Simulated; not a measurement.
**C$_{2}$H$_{5}$BrZn: density, localisation and related maps**

Input file:

```
crystal:
  periodic: [false, false, false]
  atoms:
    - {symbol: C, position_ang: [0.120726, -0.918489, -0.038027]}
    - {symbol: C, position_ang: [-1.002402, 0.040756, -0.421937]}
    - {symbol: Br, position_ang: [-0.256845, 2.386569, -3.827725]}
    - {symbol: Zn, position_ang: [-0.655919, 1.127508, -2.000547]}
    - {symbol: H, position_ang: [-1.222601, 0.734199, 0.407947]}
    - {symbol: H, position_ang: [1.062308, -0.390907, 0.182099]}
    - {symbol: H, position_ang: [-0.135531, -1.502301, 0.862670]}
    - {symbol: H, position_ang: [0.339077, -1.645084, -0.836601]}
    - {symbol: H, position_ang: [-1.939654, -0.511831, -0.607008]}
basis:
  gaussian:
    orbitals: def2-TZVPD
hamiltonian:
  xc: pbe0
output: {forces: true, orbitals: {seedname: orbitals}}
```

Command:

```sh
dft run input.yaml --threads 2 --pin off --max-ram 4350MiB --events-out events.jsonl --progress --plain --runs-dir runs
```

Geometry: PBE0-D3(BJ)/def2-SVP.

Method: isolated molecule in a Gaussian basis; Kohn-Sham density functional theory, functional PBE0.

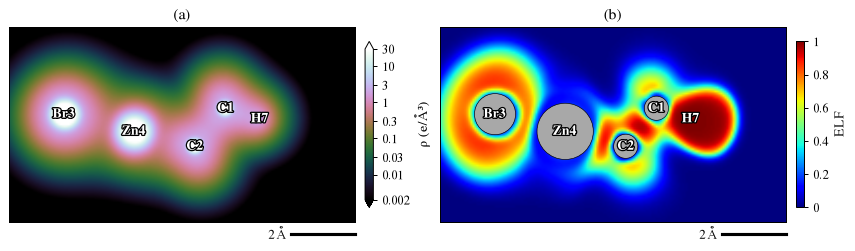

Figure 1. (a) electron density; (b) electron localisation function on the plane of atoms C2, C1 and H7. Grey discs cover the atomic cores in the ELF map.

Question: Describe what can be read from this map.

Answer:
- The plane passes through C, Br, Zn and H nuclei.
- C–C (1.53 Å): ρ at the midpoint is about 1.6 e/Å³; the ELF peaks at about 0.95 between the atoms: a shared electron pair.
- C–Zn (1.95 Å): the density is about 0.77 e/Å³ at the midpoint; the ELF peaks at about 0.90 in the valence shell of C, 0.7 Å from its nucleus, and is about 0.45 at the midpoint.
- Zn–Br (2.25 Å): ρ at the midpoint is about 0.64 e/Å³, with its minimum of 0.58 e/Å³ about 1.0 Å from Zn; the ELF peaks at about 0.75 in the valence shell of Br, 1.0 Å from its nucleus, and is about 0.60 at the midpoint.
- C–H (1.10 Å): ρ at the midpoint is about 1.9 e/Å³; the ELF climbs to about 1 towards the hydrogen, as it does in any bond to H; an ordinary covalent bond to hydrogen.
- The ELF also peaks beside Br3, away from the bonds: lone-pair regions.

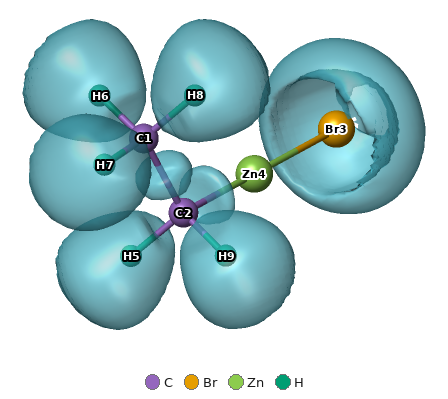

Figure 2. Isosurface of the ELF at 0.8 (cyan), seen at an oblique angle. Core shells and regions of very low density are left out.

Question: Describe the localisation domains.

Answer: The surface consists of one region between bonded C–C atoms (shared pairs), five regions around hydrogen nuclei, one lobe of the valence shell of C pointing towards Zn (polar bonds) and one ring or bowl of non-bonding electrons around Br.

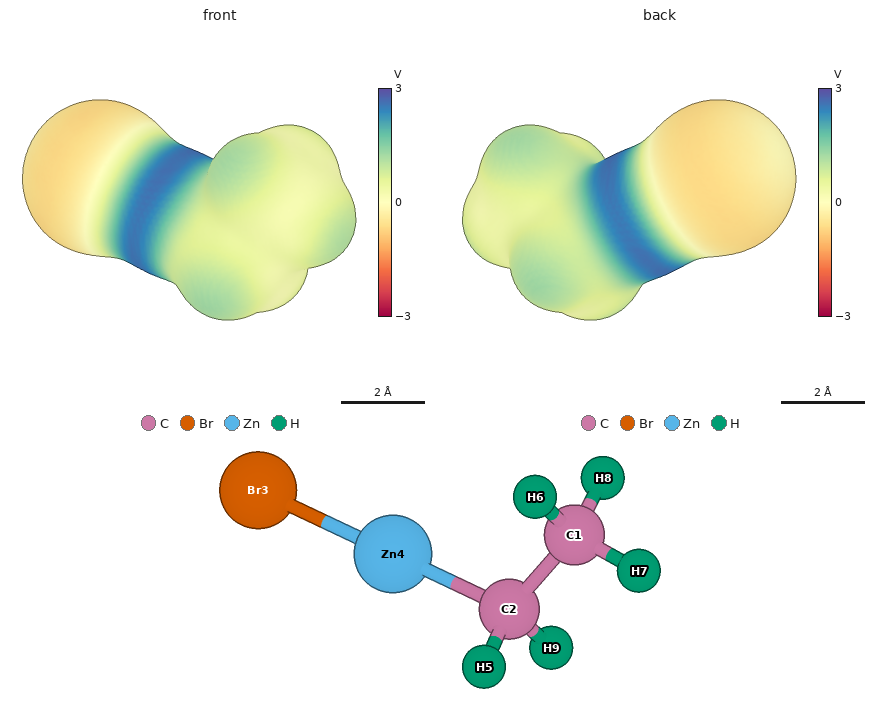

Figure 3. The electrostatic potential painted on the density surface at 0.004 e/bohr³, seen from the front and from behind; red is negative and blue positive. The bare structure is drawn below in the same view.

Question: Where is the surface potential most negative and most positive?

Answer: The most negative region (about −0.7 V, or −16 kcal/mol for a unit charge) lies over Br3, the most positive (about +2.6 V, or +60 kcal/mol for a unit charge) over Zn4.

Question: How polar is the molecule by this calculation?

Answer: Its dipole moment is 2.64 D.

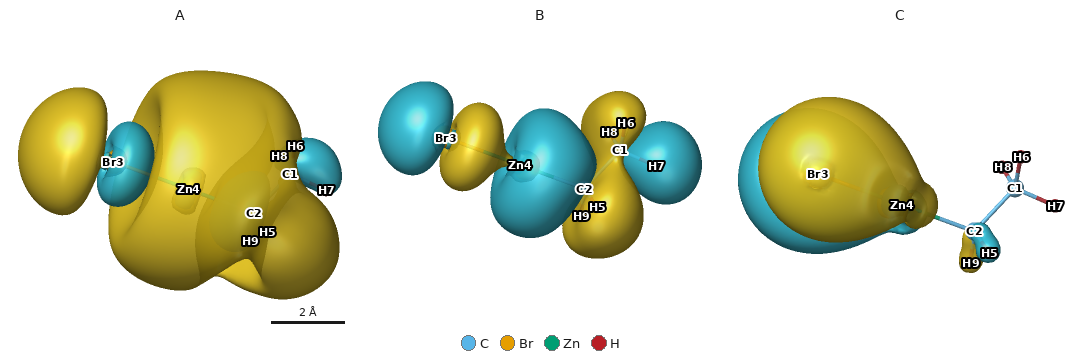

Figure 4. Three frontier orbitals at ±0.04 Å⁻³ᐟ² (yellow and cyan are the two phases), in no order.

Question: Which picture is the HOMO−1, the HOMO and the LUMO?

Answer: C is the HOMO−1 (−8.13 eV). By Hirshfeld shares it lies mainly on Br3 (about 90 %) and Zn4 (about 10 %); largely a lone pair of Br3. B is the HOMO (−7.83 eV). Its weight (Hirshfeld) is mainly on C2 (about 35 %), Zn4 (about 20 %), Br3 (about 15 %), C1 (about 10 %) and H7 (about 5 %). A is the LUMO (−0.69 eV). Its weight (Hirshfeld) is mainly on Zn4 (about 45 %), Br3 (about 20 %) and C2 (about 15 %).

Question: What is the HOMO–LUMO gap?

Answer: 7.14 eV between the orbital energies.

The run behind this (9 atoms in its input) took 12 s (wall time) on 2 threads of Intel Xeon at 2.7 GHz. The host was shared, so the time is rough. The program was a development build.
